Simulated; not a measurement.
# LiOs: geometry relaxation

LiOs (Fm-3m, 2 atoms in the cell), computed with DFT, r2SCAN, plane waves, PAW, no spin polarisation.

The structure was made by swapping elements on the sites of another compound; it need not be a known phase. Figures and captions count atoms from 1; the log counts them from 0 in places.

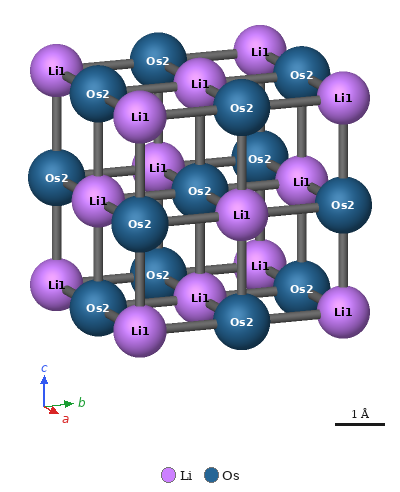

Figure 1. The starting structure (ball-and-stick view of the cell 4 times as large as that of the calculation, set on its symmetry axes, seen slightly off an axis; atoms are numbered from 1 in the order of the input).

Input:
```yaml
crystal:
  lattice:
    - [0.0, 2.2803269098, 2.2803269098]
    - [2.2803269098, 0.0, 2.2803269098]
    - [2.2803269098, 2.2803269098, 0.0]
  atoms:
    - { symbol: Li, position: [0.0, 0.0, 0.0] }
    - { symbol: Os, position: [0.5, 0.5, 0.5] }
basis:
  ecutwfc: 500
kpoints:
  mp_grid: { grid: [20, 20, 20] }
hamiltonian:
  xc: r2scan
scf:
  occupations: { method: gaussian, width: 0.1 }
  algorithm: density_mixing
output:
  forces: true
  eigenvalues: true
  stress: true
relax:
  adjacent_minimum: "off"
  f_tol: 0.01
  max_steps: 80
  cell: { stress_tol: 0.05 }
```

Machine: 1 thread of Arm Neoverse V2, 24 GiB of memory available, shared host.

Launch command:
```bash
dft run input.yaml --threads 1 --pin off --max-ram 2560MiB --backend cpu --events-out ev --progress --plain --runs-dir out
```

Output:
```
Engine: dft, aarch64-unknown-linux-gnu
Pseudopotentials: kind: paw
Pseudopotential: Li, paw, valence charge 3, recommended cutoff 500 eV (meta_gga), Li.paw
Pseudopotential: Os, paw, valence charge 16, recommended cutoff 500 eV (meta_gga), Os.paw
Functional definition: r2SCAN
  parameter k0 = 0.174
  parameter k1 = 0.065
  parameter a1 = 4.9479
  exchange = r2scan_x(k0 = k0, k1 = k1, a1 = a1)
  correlation = r2scan_c
Crystal: 2 atoms, lattice volume = 23.715 Å³
Basis set: ecut = 500 eV, 609 PW (Γ), exchange–correlation on 96×96×96 points (64 copies of the dense FFT grid, shifted against one another)
Bands: 14, of which v1, the nominal top of the filled ones, is band 10 counted from 1 (9 counted from 0)
Symmetry: 48 space group operations
Space group: Fm-3m (ITA 225), of the structure as read, at distance tolerance 2.9e-5 Å
k-points: 256 of 8000
Non-local potential: Li, projectors of the file, l = 0: 3, l = 1: 2, l = 2: 1
Non-local potential: Os, projectors of the file, l = 0: 3, l = 1: 2, l = 2: 2, l = 3: 1
PAW form: soft (Blöchl's): semilocal exchange-correlation on the pseudo side does not see the compensation charge
PAW frozen core: Os, regenerated for the run's functional (the file was generated under x = pbe(κ = 0.804, μ = 0.2195149727645171), c = pbe(β = 0.06672455060314922))
PAW one-centre angular grid: Li, 302 points (default); XC on 327 of its mesh's 2665 points in the sphere
PAW one-centre angular grid: Os, 590 points (default); XC on 160 Gauss nodes
Initial density: superposition of atomic densities (neutral atoms: chi_scale 0, normalization atom), corrected by the library's trained network
Initial wavefunctions: pseudopotential atomic-orbital guess
Functional: x = r2scan, c = r2scan; τ floored in thin density (d = 2e-4 eV/Å³)
SCF iter   1: F=—  HF=-11599.784891 eV  |F-HF|=—  |Δ(HF+E_count)|=         —  Δρ=1.03e-2  dr2=1.91e-2  dr2_τ=5.34e-2  ethr=1.77e-3  ⟨swp⟩=4.7  Hψ=17474  notcnv=0
preconditioner: auto → none  [metal: Δε(μ)=0.019 eV  Ē_g=9.104 eV  σ=0.100 eV  W_gap=0.11  n_scr=8 (ndim 8)  ℏωp=22.9 eV  f_vac=0.000  D(μ)=0.94/eV (n_scr^D=8)  sad-step TF]
SCF iter   2: F=—  HF=-11599.841173 eV  |F-HF|=—  |Δ(HF+E_count)|=   5.63e-2  Δρ=6.23e-3  dr2=6.01e-3  dr2_τ=4.21e-4  ethr=1.00e-4  ⟨swp⟩=2.7  Hψ=7853  notcnv=0  defer=97
SCF iter   3: F=—  HF=-11599.841383 eV  |F-HF|=—  |Δ(HF+E_count)|=   2.11e-4  Δρ=5.58e-4  dr2=3.64e-5  dr2_τ=3.00e-5  ethr=3.16e-5  ⟨swp⟩=2.0  Hψ=4659  notcnv=0  defer=97
SCF iter   4: F=—  HF=-11599.841412 eV  |F-HF|=—  |Δ(HF+E_count)|=   2.88e-5  Δρ=1.22e-4  dr2=1.36e-6  dr2_τ=4.01e-7  ethr=1.91e-7  ⟨swp⟩=2.0  Hψ=4774  notcnv=0  defer=97
SCF iter   5: F=—  HF=-11599.841415 eV  |F-HF|=—  |Δ(HF+E_count)|=   3.06e-6  Δρ=2.59e-5  dr2=1.25e-7  dr2_τ=2.72e-8  ethr=7.16e-9  ⟨swp⟩=2.4  Hψ=5466  notcnv=0  defer=97
SCF iter   6: F=-11599.841415 eV  HF=-11599.841415 eV  |F-HF|=1.89e-10  |Δ(HF+E_count)|=   1.53e-8  Δρ=2.81e-6  dr2=1.14e-9  dr2_τ=5.43e-10  ethr=5.26e-10  ⟨swp⟩=6.1  Hψ=14269  notcnv=0
SCF 1 converged in 6 iterations: F = -11599.841415 eV  dr2 = 1.14e-9
  greatest PAW one-centre occupation: 1.000 electrons in one spin orbital (limit 2), on the Os atom at site 1 (counted from 0), in its partial waves of l = 0
relax step   1: F+E_penalty+E_count = -11599.84141521 eV  Δ(F+E_penalty+E_count) = +0.000e0 eV  max|allowed force component| = 2.759e-29 eV/Å  Δτ_max = 0.0000 Å  P = -0.805 GPa  Ω = 23.715 Å³  (6 SCF iters, dr2 threshold 1.00e-7 eV, accepted)
Crystal: 2 atoms, lattice volume = 23.600 Å³
Initial density: handed on by an earlier stage of this run
Initial wavefunctions: those handed on with the density
iter 1 solved again at ethr=8.86e-8 eV; its pass at ethr=3.10e-3 eV (dr2=1.68e-5 eV) is discarded
SCF iter   1: F=—  HF=-11599.841155 eV  |F-HF|=—  |Δ(HF+E_count)|=         —  Δρ=2.82e-4  dr2=1.62e-5  dr2_τ=5.98e-4  ethr=8.86e-8  ⟨swp⟩=2.0  Hψ=21382  notcnv=0
preconditioner: auto → none  [metal: Δε(μ)=0.023 eV  Ē_g=9.124 eV  σ=0.100 eV  W_gap=0.13  n_scr=8 (ndim 8)  ℏωp=22.9 eV  f_vac=0.000  D(μ)=0.92/eV (n_scr^D=8)]
SCF iter   2: F=—  HF=-11599.841801 eV  |F-HF|=—  |Δ(HF+E_count)|=   6.46e-4  Δρ=1.93e-4  dr2=6.82e-6  dr2_τ=3.81e-6  ethr=8.53e-8  ⟨swp⟩=2.0  Hψ=6070  notcnv=0
SCF iter   3: F=—  HF=-11599.841800 eV  |F-HF|=—  |Δ(HF+E_count)|=   9.66e-7  Δρ=9.97e-5  dr2=6.90e-7  dr2_τ=2.03e-7  ethr=3.59e-8  ⟨swp⟩=2.1  Hψ=4644  notcnv=0
SCF iter   4: F=—  HF=-11599.841801 eV  |F-HF|=—  |Δ(HF+E_count)|=   1.15e-6  Δρ=4.01e-5  dr2=3.33e-7  dr2_τ=7.56e-8  ethr=1.05e-9  ⟨swp⟩=5.8  Hψ=16913  notcnv=0
SCF iter   5: F=-11599.841801 eV  HF=-11599.841801 eV  |F-HF|=1.49e-8  |Δ(HF+E_count)|=   1.69e-8  Δρ=1.34e-5  dr2=2.74e-8  dr2_τ=2.82e-9  ethr=1.05e-9  ⟨swp⟩=4.0  Hψ=10705  notcnv=0
SCF 2 converged in 5 iterations: F = -11599.841801 eV  dr2 = 2.74e-8
relax step   2: F+E_penalty+E_count = -11599.84180105 eV  Δ(F+E_penalty+E_count) = -3.858e-4 eV  max|allowed force component| = 3.282e-29 eV/Å  Δτ_max = 0.0000 Å  P = -0.102 GPa  Ω = 23.600 Å³  energy of the carried Pulay correction = +5.952e-5 eV  (5 SCF iters, dr2 threshold 2.00e-7 eV, accepted)
Crystal: 2 atoms, lattice volume = 23.583 Å³
iter 1 solved again at ethr=2.92e-9 eV; its pass at ethr=3.10e-3 eV (dr2=5.54e-7 eV) is discarded
SCF iter   1: F=—  HF=-11599.841802 eV  |F-HF|=—  |Δ(HF+E_count)|=         —  Δρ=5.14e-5  dr2=5.52e-7  dr2_τ=1.24e-5  ethr=2.92e-9  ⟨swp⟩=2.0  Hψ=21312  notcnv=0
preconditioner: auto → none  [metal: Δε(μ)=0.021 eV  Ē_g=9.128 eV  σ=0.100 eV  W_gap=0.12  n_scr=8 (ndim 8)  ℏωp=22.9 eV  f_vac=0.000  D(μ)=0.92/eV (n_scr^D=8)]
SCF iter   2: F=—  HF=-11599.841815 eV  |F-HF|=—  |Δ(HF+E_count)|=   1.34e-5  Δρ=2.83e-5  dr2=1.82e-7  dr2_τ=1.11e-7  ethr=2.91e-9  ⟨swp⟩=2.0  Hψ=6049  notcnv=0
SCF iter   3: F=-11599.841815 eV  HF=-11599.841815 eV  |F-HF|=1.40e-8  |Δ(HF+E_count)|=   3.96e-8  Δρ=1.18e-5  dr2=1.02e-8  dr2_τ=3.71e-9  ethr=1.38e-10  ⟨swp⟩=3.0  Hψ=12717  notcnv=0
SCF 3 converged in 3 iterations: F = -11599.841815 eV  dr2 = 1.02e-8
relax step   3: F+E_penalty+E_count = -11599.84181501 eV  Δ(F+E_penalty+E_count) = -1.396e-5 eV  max|allowed force component| = 2.845e-29 eV/Å  Δτ_max = 0.0000 Å  P = +0.001 GPa  Ω = 23.583 Å³  energy of the carried Pulay correction = +6.818e-5 eV  (3 SCF iters, dr2 threshold 2.62e-8 eV, accepted)
Initial wavefunctions: pseudopotential atomic-orbital guess (no wavefunctions were taken with the density)
iter 1 solved again at ethr=5.06e-9 eV; its pass at ethr=3.10e-3 eV (dr2=9.61e-7 eV) is discarded
SCF iter   1: F=—  HF=-11599.841748 eV  |F-HF|=—  |Δ(HF+E_count)|=         —  Δρ=1.83e-5  dr2=1.73e-8  dr2_τ=9.47e-8  ethr=5.06e-9  ⟨swp⟩=3.0  Hψ=27833  notcnv=0
preconditioner: auto → none  [metal: Δε(μ)=0.020 eV  Ē_g=9.127 eV  σ=0.100 eV  W_gap=0.11  n_scr=8 (ndim 8)  ℏωp=22.9 eV  f_vac=0.000  D(μ)=0.92/eV (n_scr^D=8)]
SCF iter   2: F=—  HF=-11599.841748 eV  |F-HF|=—  |Δ(HF+E_count)|=   1.92e-8  Δρ=9.48e-6  dr2=4.58e-9  dr2_τ=2.42e-9  ethr=9.13e-11  ⟨swp⟩=2.4  Hψ=5353  notcnv=0
SCF iter   3: F=—  HF=-11599.841748 eV  |F-HF|=—  |Δ(HF+E_count)|=   7.33e-9  Δρ=3.28e-6  dr2=2.13e-9  dr2_τ=7.73e-10  ethr=2.41e-11  ⟨swp⟩=2.0  Hψ=5022  notcnv=0
SCF iter   4: F=-11599.841748 eV  HF=-11599.841748 eV  |F-HF|=1.46e-11  |Δ(HF+E_count)|=  9.82e-11  Δρ=5.04e-7  dr2=1.61e-11  dr2_τ=9.26e-13  ethr=1.00e-12  ⟨swp⟩=4.0  Hψ=16807  notcnv=0
SCF 4 converged in 4 iterations: F = -11599.841748 eV  dr2 = 1.61e-11
relax step   4: F+E_penalty+E_count = -11599.84174795 eV  Δ(F+E_penalty+E_count) = +6.705e-5 eV  max|allowed force component| = 2.230e-29 eV/Å  Δτ_max = 0.0000 Å  P = -0.000 GPa  Ω = 23.583 Å³  stress off target by 4.18e-4 GPa  SCF on the basis re-selected at this cell (its energy is not comparable with the rows above)  (4 SCF iters)
```

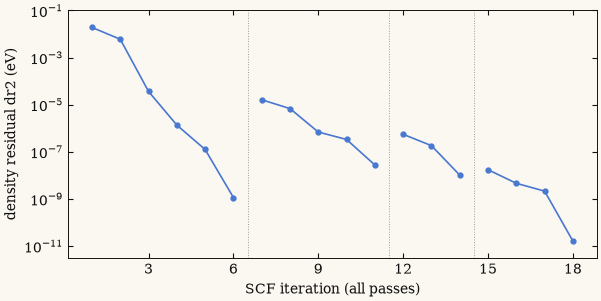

Figure 2. Convergence of the self-consistent field: density residual dr2 against the SCF iteration. The dotted lines part the SCF passes of the relaxation: geometry steps, rejected trials and re-solves on a re-selected basis. The passes take 6, 5, 3 and 4 iterations.

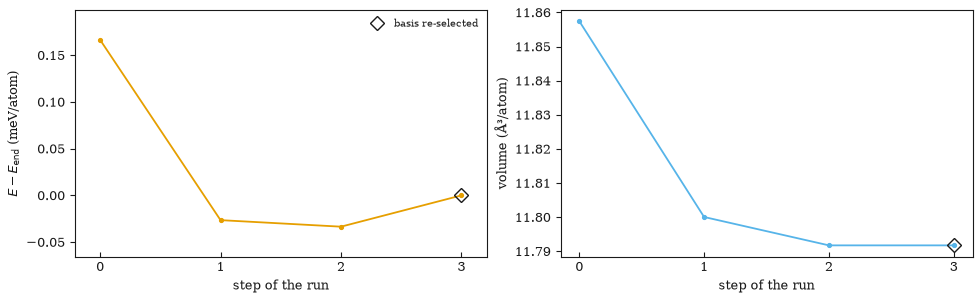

Figure 3. Progress of the relaxation, step by step (the first geometry is step 0 here and step 1 in the log). The energy falls by 0.2 meV per atom in 2 geometry steps. All forces vanish by symmetry, so only the cell relaxes. The pressure goes from −0.80 to 0.00 GPa. No atom moves by more than 0.005 Å relative to the cell. Cell: a = b = c 4.561 → 4.552 Å (−0.2 %). Volume −0.6 %. Distances before and after: Li1–Os2 2.280 → 2.276 Å. The space group stays Fm-3m (No. 225). A last SCF at the same geometry on a re-selected plane-wave basis shifts the energy by +0.0 meV per atom. (Atoms are counted from 1 in the order of the input.)

```
basis re-selected at this cell: Δ(F+E_penalty+E_count) = +6.705e-5 eV, ΔP = -0.002 GPa vs the last step (what re-selecting the basis moved, of the pressure what is left beyond the Pulay correction that the steps carried, after the strain that the cell walked since its last selection, with what the two solves' SCF thresholds leave and, on support functions, any second-order correction that the steps lacked; it is no measure of the basis error at this ecutwfc). This SCF's stress stands 4.18e-4 GPa from its target on what of the cell is left free (relax.cell.stress_tol is 5.00e-2 GPa) and its largest allowed force component is 2.23e-29 eV/Å (relax.f_tol is 1.00e-2 eV/Å): within both
SCF converged after 4 iterations
Free energy (F): -11599.841748 eV
Harris-Foulkes:  -11599.841748 eV  (|F-HF|=1.46e-11)
Internal energy: -11599.837132 eV  (E = F + TS)
E sigma→0 (E₀):  -11599.839440 eV
Entropy (-TS):   -0.004616 eV (-2.308 meV/atom)
Fermi energy:    16.026781 eV
--- Per-component energies (eV) ---
  E_band       = -265.451287
  E_kinetic    = 589.846442
  E_local      = -1209.116981  (includes V_loc(G=0)·N_el)
  E_nonlocal   = -33.946798
  E_hartree    = 464.722294
  E_xc         = -262.679605
  E_vxc        = -328.138814  (∫ρ·V_xc dr)
  E_paw        = -9061.180659  (= ΣΔE_a)
  E_vpaw       = -232.952276  (= ΣTr[D̂ρ^β])
  E_aug_tail   = -0.000217  (compensation charges beyond the density's cutoff)
  E_vtau       = 19.412789  (kinetic-family band-sum trace: ∫τ·v_τ [+ j·A + Jᵃ·Aᵃ] dr)
  E_ewald      = -2087.096595
  E_core_change = -0.385013  (= ΣΔE_core)
  E_smearing   = -0.004616  (= −TS)
  E_closure    = 0.000000  (closes the sum)
  Σ components = -11599.841748   (vs F -11599.841748, Δ=0.00e0)
--- Forces (eV/Å), atoms counted from 1 ---
  atom   1  Li    -0.00000000     0.00000000     0.00000000
  atom   2  Os     0.00000000     0.00000000    -0.00000000
  max |Σ_I F_I| component: 4.37e-29 eV/Å
--- Stress (GPa, compression-positive) ---
       -0.000418      -0.000000       0.000000
       -0.000000      -0.000418      -0.000000
        0.000000      -0.000000      -0.000418
  P = ⅓ Tr σ = -0.0004 GPa (-0.004 kbar)
--- Band table (eV; the first three rows and the last of 256) ---
  k-point 0: bands = ["-71.6231", "-30.3630", "-30.3630", "-30.3630", "-29.7361", "8.3712", "14.0209", "14.0209", "14.0209", "15.0764", "15.0764", "27.1802", "27.1802", "27.1802"]
  k-point 1: bands = ["-71.6229", "-30.3780", "-30.3637", "-30.3637", "-29.7248", "8.4310", "13.9757", "14.0489", "14.0489", "15.0458", "15.0458", "27.1541", "27.2995", "27.2995"]
  k-point 2: bands = ["-71.6222", "-30.4190", "-30.3657", "-30.3657", "-29.6947", "8.6048", "13.8562", "14.1140", "14.1140", "14.9791", "14.9791", "27.0456", "27.6447", "27.6447"]
  k-point 255: bands = ["-71.6103", "-30.5426", "-30.4922", "-30.4922", "-29.6070", "12.8810", "12.8810", "13.2446", "14.0684", "17.2426", "19.5155", "20.5200", "20.5200", "26.4001"]
--- Relaxed structure (3 steps of the walk, 3 accepted, 1 SCFs on fresh bases) ---
  F+E_penalty+E_count = -11599.84174795 eV   max|allowed force component| = 2.230e-29 eV/Å   (the final SCF, on the basis selected at the relaxed cell)
  cell:  # Å, volume = 23.5835 Å³
    - [0.0, 2.276106030648084, 2.276106030648084]
    - [2.276106030648084, 1.7645649034085869e-34, 2.276106030648084]
    - [2.276106030648084, 2.276106030648084, -1.4031088398567744e-33]
  atoms:
    - { symbol: Li, position: [-1.5945941096539518e-36, 2.144454147482553e-36, 2.1444541474634368e-36] }
    - { symbol: Os, position: [0.5, 0.5, 0.5] }
```

Trajectory as extended XYZ (Å, eV, eV/Å), 4 frames, from step=1 to step=4:
```
2
Lattice="0.0000 2.2803 2.2803 2.2803 0.0000 2.2803 2.2803 2.2803 0.0000" Properties=species:S:1:pos:R:3:forces:R:3 step=1 energy=-11599.84142 pressure_GPa=-0.80
Li    0.0000    0.0000    0.0000    0.0000   0.0000   0.0000
Os    2.2803    2.2803    2.2803    0.0000   0.0000   0.0000
2
Lattice="0.0000 2.2766 2.2766 2.2766 0.0000 2.2766 2.2766 2.2766 0.0000" Properties=species:S:1:pos:R:3:forces:R:3 step=2 energy=-11599.84180 pressure_GPa=-0.10
Li    0.0000    0.0000    0.0000    0.0000   0.0000   0.0000
Os    2.2766    2.2766    2.2766    0.0000   0.0000   0.0000
2
Lattice="0.0000 2.2761 2.2761 2.2761 0.0000 2.2761 2.2761 2.2761 0.0000" Properties=species:S:1:pos:R:3:forces:R:3 step=3 energy=-11599.84181 pressure_GPa=0.00
Li    0.0000    0.0000    0.0000    0.0000   0.0000   0.0000
Os    2.2761    2.2761    2.2761    0.0000   0.0000   0.0000
2
Lattice="0.0000 2.2761 2.2761 2.2761 0.0000 2.2761 2.2761 2.2761 0.0000" Properties=species:S:1:pos:R:3:forces:R:3 step=4 energy=-11599.84175 pressure_GPa=-0.00
Li    0.0000    0.0000    0.0000    0.0000   0.0000   0.0000
Os    2.2761    2.2761    2.2761    0.0000   0.0000   0.0000
```

Summary:

```json
{"quantity": "outcome", "value": "converged"}
{"quantity": "space group (tolerance 0.01 Å)", "value": "Fm-3m (225)"}
{"quantity": "electrons treated", "value": "19"}
{"quantity": "free energy", "value": "−11599.8417 eV"}
{"quantity": "Fermi energy", "value": "16.027 eV"}
{"quantity": "gap on the k-point mesh", "value": "none (metallic)"}
{"quantity": "pressure", "value": "0.00 GPa"}
{"quantity": "final volume", "value": "23.58 Å³"}
{"quantity": "largest force (length of the vector) at the end", "value": "under 0.001 eV/Å"}
{"quantity": "final cell", "value": "a = 3.219 Å, b = 3.219 Å, c = 3.219 Å, α = 60.00°, β = 60.00°, γ = 60.00°"}
{"quantity": "wall time", "value": "31 s"}
{"quantity": "peak memory", "value": "0.45 GiB"}
```

Notes:

Settings chosen away from the usual ones: scf.algorithm set to density_mixing. Spin–orbit coupling is left out, which matters for Os.
